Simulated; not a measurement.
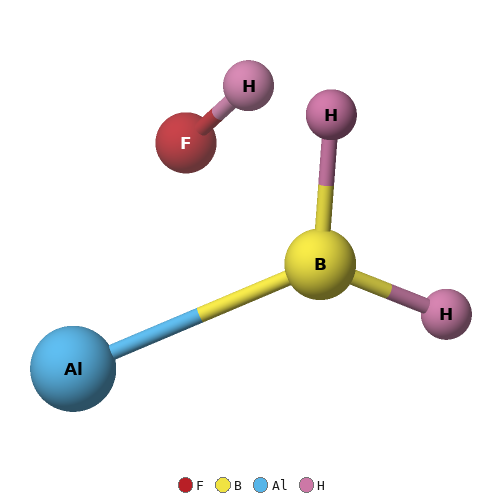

The geometry was computed by an optimisation with PBE-D4/def2-SVP. No frequency run is at hand to confirm it as a minimum. Properties computed with RKS PBE-D4/def2-SVP.

**Give the dipole moment at this level.**

1.55 D.

Cost: the run behind this (6 atoms in its input) took 19 s of wall time on 2 threads of Intel Xeon Platinum 8488C. The host was shared, so the time is rough. The program was a development build.
